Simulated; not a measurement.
Two G0W0 runs on WS2/WSe2 (heterobilayer).

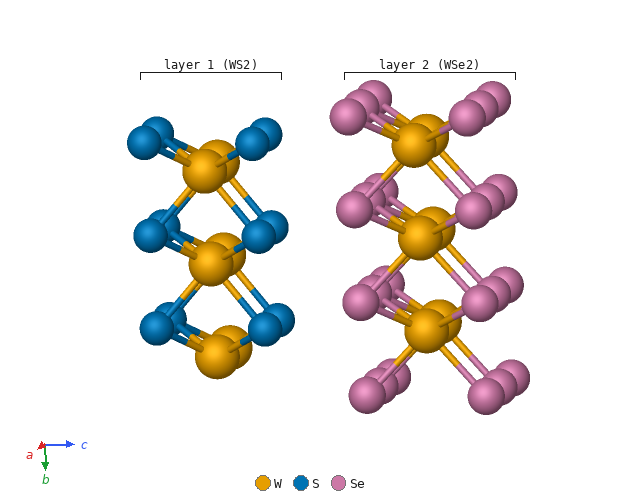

The structure (tungsten orange, sulfur blue, selenium pink). Bonds to atoms that aren't drawn are left out. 2×3×1 cells are drawn. Some periodic images of atoms are drawn too.

The cell holds 6 atoms: 2 W, 2 S and 2 Se. Cell: a = 3.219 Å, b = 3.219 Å, c = 42.100 Å, α = 90.0°, β = 90.0°, γ = 120.0°. Regions: layer 1 (WS2), 3 atoms (1 W and 2 S); layer 2 (WSe2), 3 atoms (1 W and 2 Se). Vacuum lies along c.

```xyz
6
Lattice="3.2187 0.0000 0.0000 -1.6093 2.7875 0.0000 0.0000 0.0000 42.1000" Properties=species:S:1:pos:R:3
W     0.0000    1.8583   17.8757
S     1.6093    0.9292   19.4274
S     1.6093    0.9292   16.3209
W     1.6093    0.9292   24.0692
Se    0.0000    0.0000   25.7791
Se    0.0000    0.0000   22.3614
```

The structure was relaxed with PBE-D3(BJ). The runs that relaxed it are not among those shown. Spin-orbit coupling is left out unless a run names it. PAW set soft_2, made with PBE.

The first (start PBE, 9×9×1 mesh, 732 empty bands, screening to 90 eV; 1 × NVIDIA H100 80GB HBM3 (shared by 6 runs) with 3 threads of AMD EPYC 7R13 (Zen 3), shared host) gave, on its mesh: starting gap 1.01 eV, G0W0 gap 1.65 eV, mean of 1 + 4πα/V (set by the cell height) 3.77, 3 min.

The second gave: starting gap 1.01 eV, G0W0 gap 1.63 eV, mean of 1 + 4πα/V (set by the cell height) 3.84, 81 s.

What was changed in the input? Choose among start, files, mesh, bands and cutoff, frequency model or another key.

Changed: empty bands from 732 to 303 and screening cutoff (eV) from 90.0 to 50. The starting gap stayed, which rules out the functional and points to the GW step. Other changes could give like numbers; this is the one that was made.

Limits: not at the basis limit; coarse mesh for a sheet; no spin-orbit coupling.

[Paths, hosts, dates, memory and timing lines, banners, echoed tables and standing remarks are left out of the program output.]

[Logs are printed without paths, hosts, clocks, repeated set-up lines and the standing remarks that a program may print on its own settings, such as how far it seeks lower states.]

[Runs of the session that timed out or met a known fault of the program may be left out.]

[Cells called generated may have been cut or substituted from an entry of the Crystallography Open Database or the Materials Project.]

[Hosts, paths, dates, database ids (printed as entryN), source tags and the programs' standing remarks are cut or masked in the printed files.]
